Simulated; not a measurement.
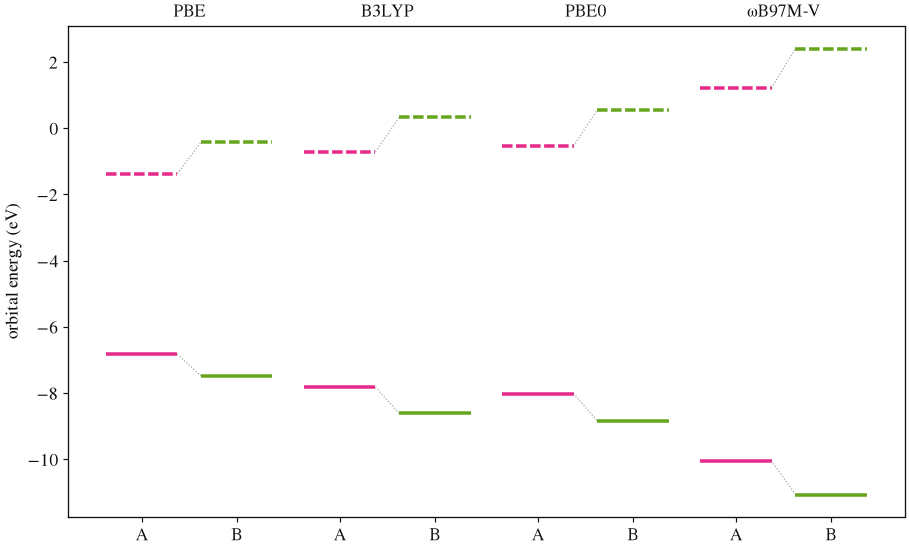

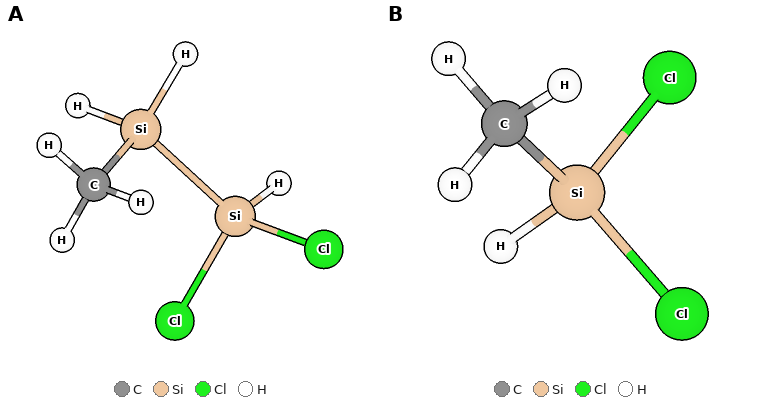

One change: A, CH₆Cl₂Si₂ (SMILES C[SiH2][SiH](Cl)Cl), becomes B, CH₄Cl₂Si (SMILES C[SiH](Cl)Cl). CH₅Si (bound through Si) on Si is replaced by CH₃. HOMO (solid) and LUMO (dashed) computed in def2-TZVPP at PBE0-D4/def2-TZVP geometries, both minima by their frequencies, gas phase. Empty levels above zero depend strongly on the basis.

### What does the change do to HOMO and LUMO?

PBE: the HOMO falls by 0.65 eV, the LUMO rises by 0.95 eV, and the separation goes from 5.46 to 7.06 eV. B3LYP: the HOMO falls by 0.79 eV, the LUMO rises by 1.03 eV, and the separation goes from 7.12 to 8.93 eV. PBE0: the HOMO falls by 0.82 eV, the LUMO rises by 1.08 eV, and the separation goes from 7.48 to 9.39 eV. ωB97M-V: the HOMO falls by 1.02 eV, the LUMO rises by 1.18 eV, and the separation goes from 11.27 to 13.47 eV.

### Do the functionals agree on the effect?

They agree on the direction for both levels; the HOMO shift lies between −1.02 and −0.65 eV and the LUMO shift between 0.95 and 1.18 eV, while the separations themselves differ by up to 6.4 eV between functionals.

Known limits of this run: one conformer of each flexible molecule.
